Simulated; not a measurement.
# Interface layers in Ag/MgO/Ti, part 5 of 7

What does a monolayer at the interface do to tunnelling in Ag/MgO/Ti? The lower electrode is Ag fcc(111), the upper one Ti hcp(0001); the barrier is MgO rock salt(111) (O and Mg faces). In the first transport cell, after relaxation, the nearest pair of electrode and barrier is Ag–O at 2.09 Å, along the normal, at the lower face and Ti–Mg at 3.23 Å, at a slant, at the upper one. Added layers are forced onto the same net, whatever their own spacing. All share a net of side 2.97 Å, which strains the lower electrode by +1.2 %, the upper one by +1.4 % and the barrier by -1.2 %, against typed lattice constants near PBE's. The first steps treat the bulk electrodes alone.

PBE DFT, plane waves, PAW files (the session's first sound run).

So far, transmission at the Fermi level (a spin, zone mean): step 5 (the open system: T(E), inserted clean, atomic planes in the barrier 6) 1.9e-4; step 6 (conductance, inserted clean, atomic planes in the barrier 6) 2.4e-4.

## (8) The open system: T(E), inserted 2 monolayer of Ta at the left face, gap between the electrodes 15.66 Å

This step: PBE DFT, plane waves, PAW files; ballistic transmission by layer matching between semi-infinite leads.

System of this step: Ag/2 monolayer of Ta/MgO/Ti. The cell holds 27 atoms: 8 Ag, 2 Ta, 3 O, 3 Mg and 11 Ti. Cell: a = 2.970 Å, b = 2.970 Å, c = 69.234 Å, α = 90.0°, β = 90.0°, γ = 120.0°. Regions: left electrode, 8 atoms (8 Ag); barrier, 8 atoms (2 Ta, 3 O and 3 Mg); right electrode, 11 atoms (11 Ti). Vacuum lies along c.

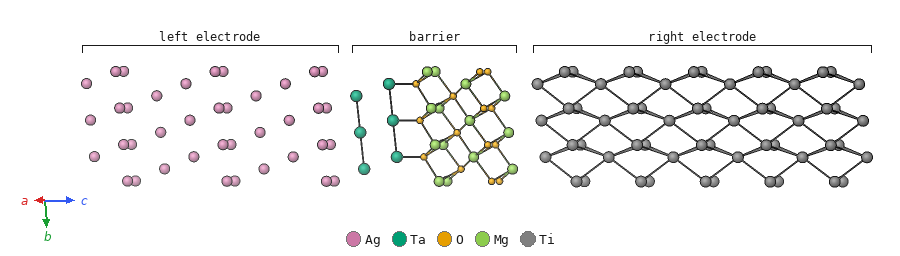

The cell of this step (silver pink, tantalum teal, oxygen orange, magnesium green, titanium grey). Bonds to atoms that aren't drawn are left out. 1×3×1 cells are drawn. Some periodic images of atoms are drawn too.

A wide window again for the changed junction, to set beside the clean one.

input.yaml

```yaml
crystal:
  lattice:
    - [2.97, 0.0, 0.0]
    - [-1.485, 2.5720954492, 0.0]
    - [0.0, 0.0, 69.2343805048]
  atoms:
    - { symbol: Ag, position: [0.66666667, 0.33333333, 0.1011058371] }
    - { symbol: Ag, position: [0.0, 0.0, 0.1353130231] }
    - { symbol: Ag, position: [0.33333333, 0.66666667, 0.1695202091] }
    - { symbol: Ag, position: [0.66666667, 0.33333333, 0.203727395] }
    - { symbol: Ag, position: [0.0, 0.0, 0.237934581] }
    - { symbol: Ag, position: [0.33333333, 0.66666667, 0.2721417669] }
    - { symbol: Ag, position: [0.66666667, 0.33333333, 0.3063489529] }
    - { symbol: Ag, position: [0.0, 0.0, 0.3406442251] }
    - { symbol: Ta, position: [0.33333333, 0.66666667, 0.3755573157] }
    - { symbol: Ta, position: [0.66666667, 0.33333333, 0.4133653306] }
    - { symbol: O, position: [0.66666667, 0.33333333, 0.4413032998] }
    - { symbol: Mg, position: [0.0, 0.0, 0.4570044532] }
    - { symbol: O, position: [0.33333333, 0.66666667, 0.4756313711] }
    - { symbol: Mg, position: [0.66666667, 0.33333333, 0.4927219406] }
    - { symbol: O, position: [0.0, 0.0, 0.5112414134] }
    - { symbol: Mg, position: [0.33333333, 0.66666667, 0.5288613653] }
    - { symbol: Ti, position: [0.66666667, 0.33333333, 0.566797585] }
    - { symbol: Ti, position: [0.0, 0.0, 0.5988727598] }
    - { symbol: Ti, position: [0.66666667, 0.33333333, 0.6322084712] }
    - { symbol: Ti, position: [0.0, 0.0, 0.6655441827] }
    - { symbol: Ti, position: [0.66666667, 0.33333333, 0.6988798942] }
    - { symbol: Ti, position: [0.0, 0.0, 0.7322156056] }
    - { symbol: Ti, position: [0.66666667, 0.33333333, 0.7655513171] }
    - { symbol: Ti, position: [0.0, 0.0, 0.7988870285] }
    - { symbol: Ti, position: [0.66666667, 0.33333333, 0.83222274] }
    - { symbol: Ti, position: [0.0, 0.0, 0.8655584514] }
    - { symbol: Ti, position: [0.66666667, 0.33333333, 0.8988941629] }
kpoints:
  mp_grid: { grid: [12, 12, 1] }
scf:
  occupations: { method: fermi_dirac, width: 0.1 }
  max_iter: 150
hamiltonian:
  xc: pbe
output:
  transmission:
    kmesh: [18, 18]
    e_range: [-3, 3]
    de: 0.1
    leads: [[3, 4], [21, 23]]
  dos: { projected: true, e_range: [-6, 5], de: 0.05 }
  write_potential: true
  write_density: true
  volumetric_format: npy
  elf: true
```

Command:

```bash
$ dft run input.yaml --threads 4 --pin off --max-ram 12288MiB --backend cpu --events-out ev --progress --plain --runs-dir out
```

Numbers of over 12 decimals in the logs are rounded to 6 here.

Log:

```text
[...]
Crystal: 27 atoms, lattice volume = 528.890 Å³
Basis set: ecut = 420 eV, 10095 PW (Γ)
Bands: 215, of which v1, the nominal top of the filled ones, is band 179 counted from 1 (178 counted from 0)
Symmetry: 6 space group operations
[...]
k-points: 19 of 144 (time reversal used)
[...]
SCF iter   1: F=—  HF=-115564.565685 eV  |F-HF|=—  |Δ(HF+E_count)|=         —  Δρ=1.26e-2  dr2=1.30e2  ethr=1.77e-3  ⟨swp⟩=6.2  Hψ=14184  notcnv=0
[...]
SCF iter  10: F=-115564.284392 eV  HF=-115564.284392 eV  |F-HF|=2.17e-8  |Δ(HF+E_count)|=   1.35e-7  Δρ=3.30e-6  dr2=9.94e-8  ethr=2.79e-11  ⟨swp⟩=5.2  Hψ=12996  notcnv=0
SCF 1 converged in 10 iterations: F = -115564.284392 eV  dr2 = 9.94e-8
[...]
transmission: 215 of 2146 steps passed
transmission: 431 of 2146 steps passed
[...]
transmission: 2146 of 2146 steps passed
[...]
SCF converged after 10 iterations
Free energy (F): -115564.284392 eV
[...]
Internal energy: -115563.627499 eV  (E = F + TS)
E sigma→0 (E₀):  -115563.955946 eV
Entropy (-TS):   -0.656893 eV (-24.329 meV/atom)
Fermi energy:    10.982699 eV
[...]
--- Band table (eV; the first three rows and the last of 19) ---
  k-point 0: bands = [... 175 lower, 11.3164, 11.3658, 11.3894, 11.3894, 11.5602, 11.5602, 11.5659, 11.5659, ... 32 higher]
  k-point 1: bands = [... 175 lower, 11.1498, 11.1937, 11.2932, 11.4086, 11.4254, 11.4337, 11.4483, 11.4757, ... 32 higher]
  k-point 2: bands = [... 175 lower, 10.7713, 10.8565, 10.9861, 11.0012, 11.0275, 11.0875, 11.1111, 11.1797, ... 32 higher]
  k-point 18: bands = [... 175 lower, 10.8094, 10.8182, 10.8331, 10.8926, 10.9730, 11.0081, 11.0901, 11.0915, ... 32 higher]
--- Transmission ---
  basis      : 61 plane waves across, 58 finite elements along
  points     : 37, standing for a mesh of 18 x 18
[...]
channels       : 8.240741e-1 a spin
[...]
slowest decay  : 0.0487 /Å at (0.0000, 0.0000)
[...]
channels       : 5.679012e-1 a spin
[...]
slowest decay  : 0.0291 /Å at (0.3333, 0.1667)
  junction   : crystal 0 to crystal 1, 15.99 to 47.93 Å
    transmission   : 1.910115e-5 a spin
[...]
```

It took 3.8 min on 4 threads of Arm Neoverse V1, shared host; peak memory 3.9 GiB.

Numbers from this step:

```yaml
free_energy: -115564.2844 eV
fermi_energy: 10.98 eV
transmission_at_the_fermi_level_a_spin_zone_mean: 1.91e-5
channels_of_the_lower_lead: 0.8241
channels_of_the_upper_lead: 0.5679
potential_step_in_the_lower_lead: 26.1 meV
potential_step_in_the_upper_lead: 11 meV
```

One spin. The transmission, zone mean by energy, zero at the Fermi level:

| energy (eV) | transmission, zone mean |
| --- | --- |
| -3.00 | 0.00297 |
| -2.60 | 0.00175 |
| -2.30 | 9.5e-4 |
| -1.90 | 2.2e-4 |
| -1.60 | 1.1e-5 |
| -1.20 | 9.4e-6 |
| -0.90 | 4.0e-5 |
| -0.50 | 1.1e-4 |
| -0.20 | 1.0e-5 |
| 0.00 | 1.9e-5 |
| 0.20 | 1.2e-4 |
| 0.50 | 0.00151 |
| 0.80 | 0.00482 |
| 0.90 | 1.3e-4 |
| 1.20 | 0.00147 |
| 1.30 | 0.00875 |
| 1.60 | 2.6e-4 |
| 1.90 | 9.0e-5 |
| 2.30 | 1.7e-4 |
| 2.60 | 2.9e-4 |
| 3.00 | 1.8e-4 |

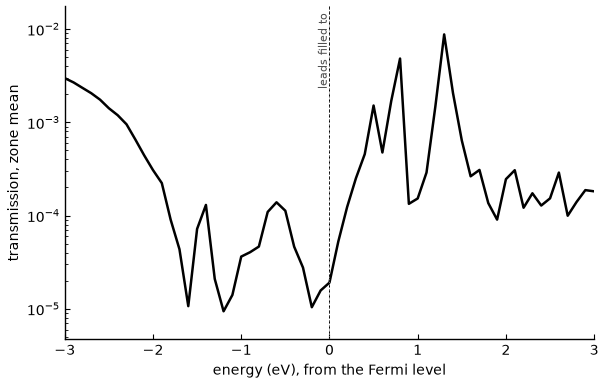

Transmission, zone mean, plotted against energy.

One spin. Table of open channels, zone mean by energy, zero at the Fermi level:

| energy (eV) | lower lead | upper lead |
| --- | --- | --- |
| -3.000 | 2 | 0.522 |
| -2.500 | 0.392 | 0.741 |
| -2.000 | 0.522 | 0.722 |
| -1.500 | 0.614 | 0.608 |
| -1.000 | 0.670 | 1.18 |
| -0.500 | 0.781 | 1.17 |
| 0.000 | 0.824 | 0.568 |
| 0.500 | 0.880 | 1.31 |
| 1.000 | 0.880 | 1.38 |
| 1.500 | 0.843 | 1.11 |
| 2.000 | 0.852 | 1.19 |
| 2.500 | 0.741 | 1.15 |
| 3.000 | 0.667 | 1.89 |

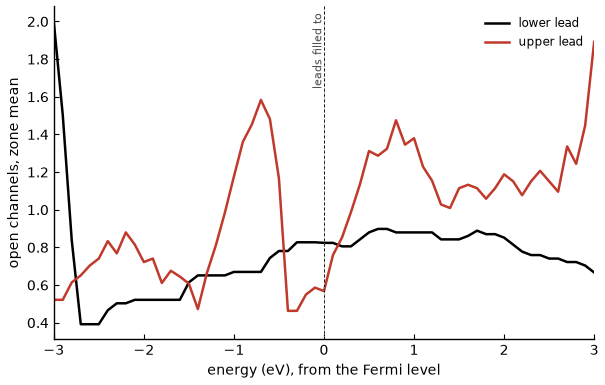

Open channels, zone mean, plotted against energy.

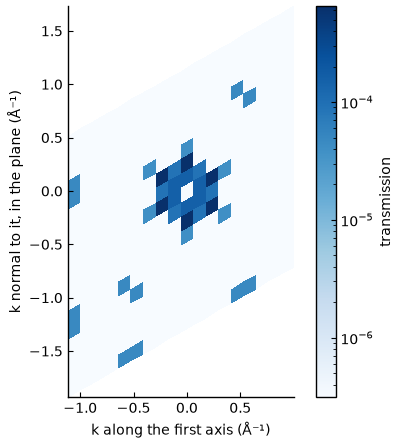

Transmission over k1 and k2. At 0.0000 eV from the Fermi level; zeros and values more than six decades under the largest are shown at that floor.

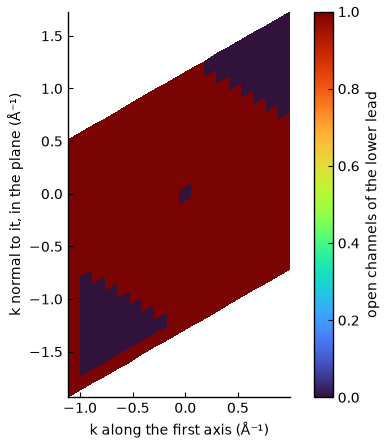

Open channels of the lower lead over k1 and k2. At 0.0000 eV from the Fermi level.

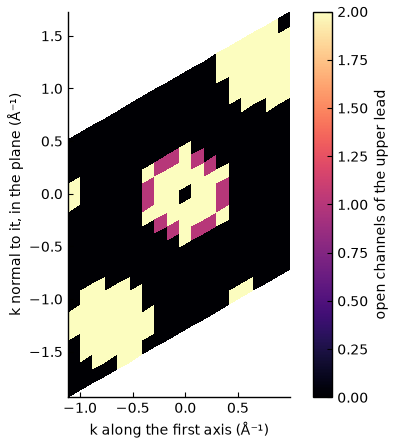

Open channels of the upper lead over k1 and k2. At 0.0000 eV from the Fermi level.

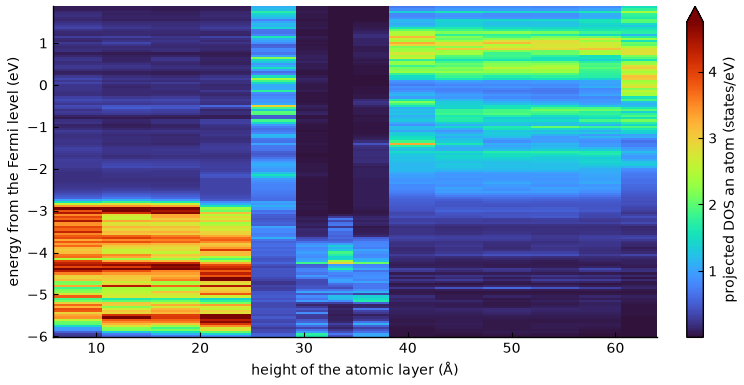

Projected DOS an atom over height of the atomic layer and energy from the Fermi level. Layers: Ag Ag Ag Ag Ag Ag Ag Ag Ta Ta O Mg O Mg O Mg Ti Ti Ti Ti Ti Ti Ti Ti Ti Ti Ti; projections on atoms miss part of the total, and the computed bands can run out at the top of the range; a column is the mean of 2 neighbouring layers, the last of those left over.

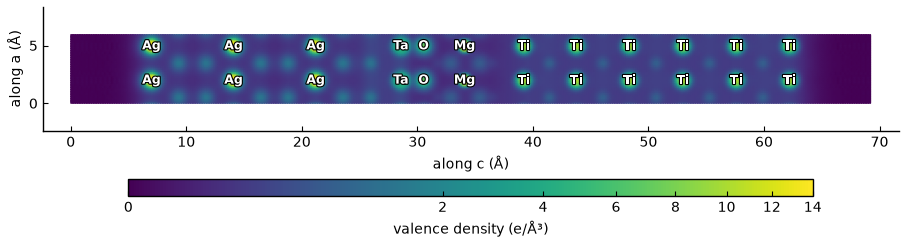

Valence density in the ca plane at fractional y = 0.333, with atoms of Ag and Ta and O and Mg and Ti within 0.2 Å of it. It is the smooth field of the valence electrons, not physical close to the nuclei. The colour scale is stretched toward low values.

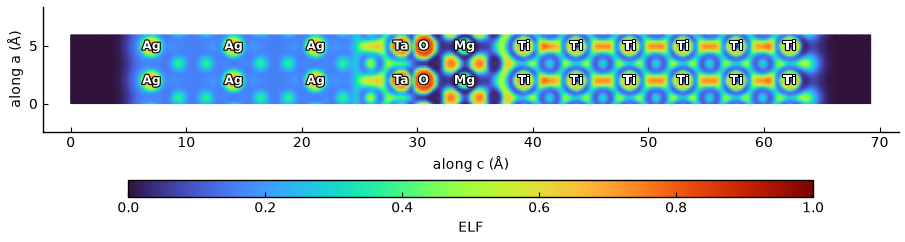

ELF in the ca plane at fractional y = 0.333, with atoms of Ag and Ta and O and Mg and Ti within 0.2 Å of it. It is the smooth field of the valence electrons, not physical close to the nuclei.

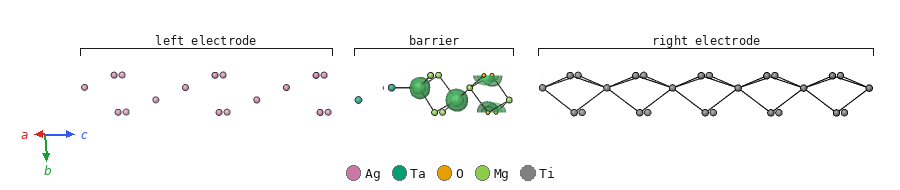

Surface of ELF = 0.79. Bonds to atoms that aren't drawn are left out.

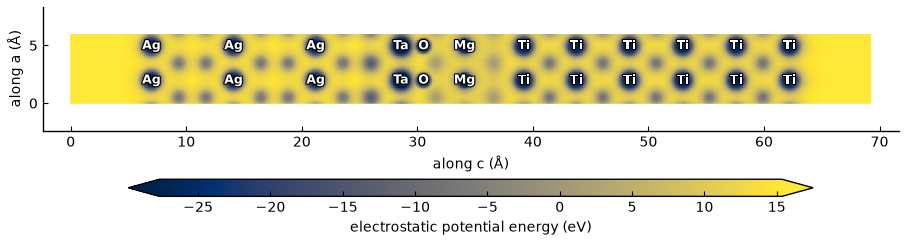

Electrostatic potential energy in the ca plane at fractional y = 0.333, with atoms of Ag and Ta and O and Mg and Ti within 0.2 Å of it. With pseudopotentials it is smooth inside the atoms' cores, unlike the true potential.

At the Fermi level the transmission is 1.9e-5, as a zone mean for one spin on this coarse mesh. In the worse lead the potential repeats within 26 meV, which the program flags as too much for a lead, so G carries that doubt.

## (9) Conductance, inserted 2 monolayer of Ta at the left face, gap between the electrodes 15.66 Å

The conductance of the changed junction, on the mesh and energies of the first conductance run.

Edit input.yaml of step 8 so:

```diff
@@ -42,10 +42,5 @@
   transmission:
-    kmesh: [18, 18]
-    e_range: [-3, 3]
-    de: 0.1
+    kmesh: [36, 36]
+    e_range: [-0.26, 0.27]
+    de: 0.0375
     leads: [[3, 4], [21, 23]]
-  dos: { projected: true, e_range: [-6, 5], de: 0.05 }
-  write_potential: true
-  write_density: true
-  volumetric_format: npy
-  elf: true
```

Log:

```text
[...]
Crystal: 27 atoms, lattice volume = 528.890 Å³
Basis set: ecut = 420 eV, 10095 PW (Γ)
Bands: 215, of which v1, the nominal top of the filled ones, is band 179 counted from 1 (178 counted from 0)
Symmetry: 6 space group operations
[...]
k-points: 19 of 144 (time reversal used)
[...]
SCF iter   1: F=—  HF=-115564.565685 eV  |F-HF|=—  |Δ(HF+E_count)|=         —  Δρ=1.26e-2  dr2=1.30e2  ethr=1.77e-3  ⟨swp⟩=6.2  Hψ=14184  notcnv=0
[...]
SCF iter  10: F=-115564.284392 eV  HF=-115564.284392 eV  |F-HF|=2.17e-8  |Δ(HF+E_count)|=   1.35e-7  Δρ=3.30e-6  dr2=9.94e-8  ethr=2.79e-11  ⟨swp⟩=5.2  Hψ=12996  notcnv=0
SCF 1 converged in 10 iterations: F = -115564.284392 eV  dr2 = 9.94e-8
[...]
transmission: 661 of 6604 steps passed
transmission: 1321 of 6604 steps passed
[...]
transmission: 6604 of 6604 steps passed
SCF converged after 10 iterations
Free energy (F): -115564.284392 eV
[...]
Internal energy: -115563.627499 eV  (E = F + TS)
E sigma→0 (E₀):  -115563.955946 eV
Entropy (-TS):   -0.656893 eV (-24.329 meV/atom)
Fermi energy:    10.982699 eV
[...]
--- Band table (eV; the first three rows and the last of 19) ---
  k-point 0: bands = [... 175 lower, 11.3164, 11.3658, 11.3894, 11.3894, 11.5602, 11.5602, 11.5659, 11.5659, ... 32 higher]
  k-point 1: bands = [... 175 lower, 11.1498, 11.1937, 11.2932, 11.4086, 11.4254, 11.4337, 11.4483, 11.4757, ... 32 higher]
  k-point 2: bands = [... 175 lower, 10.7713, 10.8565, 10.9861, 11.0012, 11.0275, 11.0875, 11.1111, 11.1797, ... 32 higher]
  k-point 18: bands = [... 175 lower, 10.8094, 10.8182, 10.8331, 10.8926, 10.9730, 11.0081, 11.0901, 11.0915, ... 32 higher]
--- Transmission ---
  basis      : 61 plane waves across, 52 finite elements along
  points     : 127, standing for a mesh of 36 x 36
[...]
filled         : 24.9 meV under the level at which it is neutral
    channels       : 8.449074e-1 a spin
[...]
slowest decay  : 0.0281 /Å at (0.0278, 0.0000)
[...]
filled         : 38.2 meV under the level at which it is neutral
    channels       : 6.327160e-1 a spin
[...]
slowest decay  : 0.0234 /Å at (0.2222, 0.2222)
  junction   : crystal 0 to crystal 1, 15.99 to 47.93 Å
    transmission   : 1.512026e-4 a spin
[...]
resistance     : 1.1036e1 Ω µm² beyond half of each lead's own
```

Elapsed: 4.7 min, on 4 threads; peak memory 3.3 GiB.

Numbers from this step:

* transmission at the Fermi level (a spin, zone mean): 1.51e-4
* channels of the lower lead: 0.8449
* channels of the upper lead: 0.6327
* ballistic conductance of the upper lead: 6.52e14 S/m²
* junction conductance: 9.06e10 S/m²
* error estimates by source, in the log's order: 1.4, 14.9, 66.3, 53.5, 8 %
* resistance-area product beyond the leads: 11.04 Ω um²

One spin. Table of transmission, zone mean by energy, zero at the Fermi level:

| energy (eV) | transmission, zone mean |
| --- | --- |
| -0.260 | 2.3e-5 |
| -0.223 | 1.6e-5 |
| -0.185 | 1.9e-5 |
| -0.147 | 1.8e-5 |
| -0.110 | 2.6e-5 |
| -0.072 | 4.7e-5 |
| -0.035 | 8.4e-5 |
| 0.003 | 1.5e-4 |
| 0.040 | 7.6e-5 |
| 0.077 | 5.0e-5 |
| 0.115 | 4.8e-5 |
| 0.152 | 1.1e-4 |
| 0.190 | 1.3e-4 |
| 0.228 | 1.4e-4 |
| 0.265 | 1.8e-4 |

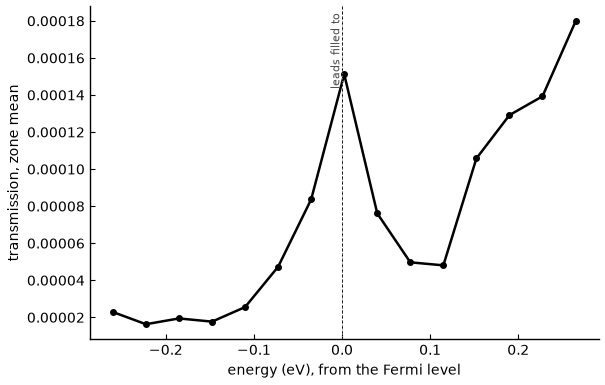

Transmission, zone mean against energy.

One spin. The open channels, zone mean by energy, zero at the Fermi level:

| energy (eV) | lower lead | upper lead |
| --- | --- | --- |
| -0.260 | 0.790 | 0.481 |
| -0.223 | 0.790 | 0.542 |
| -0.185 | 0.790 | 0.573 |
| -0.147 | 0.799 | 0.582 |
| -0.110 | 0.823 | 0.573 |
| -0.072 | 0.831 | 0.610 |
| -0.035 | 0.831 | 0.628 |
| 0.003 | 0.845 | 0.633 |
| 0.040 | 0.854 | 0.656 |
| 0.077 | 0.854 | 0.690 |
| 0.115 | 0.850 | 0.778 |
| 0.152 | 0.845 | 0.833 |
| 0.190 | 0.845 | 0.903 |
| 0.228 | 0.845 | 0.870 |
| 0.265 | 0.845 | 0.894 |

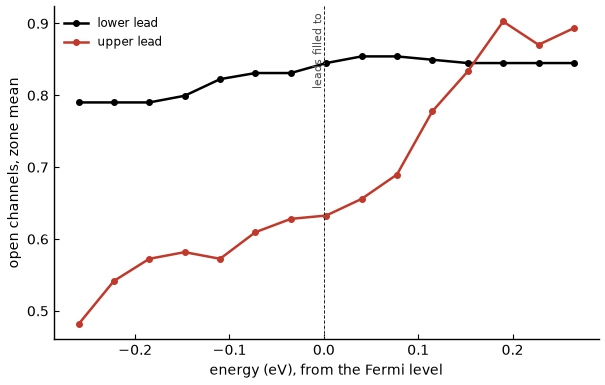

Open channels, zone mean against energy.

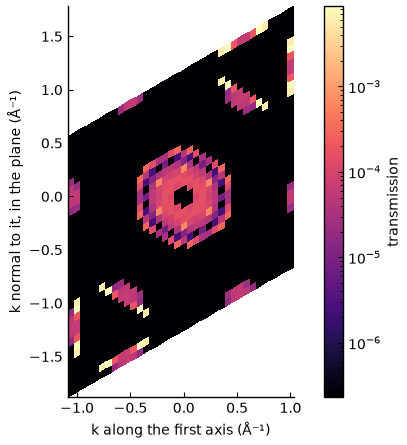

Transmission over k1 and k2. At 0.0025 eV from the Fermi level; zeros and values more than six decades under the largest are shown at that floor.

G = 9.1e10 S/m² (1/G = 11.0 Ω µm²), 0.37 times the clean junction. The largest error estimate is 66 %, from the mesh across the current. In the worse lead the potential repeats within 26 meV, which the program flags as too much for a lead, so G carries that doubt.

[end of part 5 of 7]

[Logs are printed without paths, hosts, clocks, repeated set-up lines and the standing remarks that a program may print on its own settings, such as how far it seeks lower states.]

[Hosts, paths, dates, database ids (printed as entryN), source tags and the programs' standing remarks are cut or masked in the printed files.]
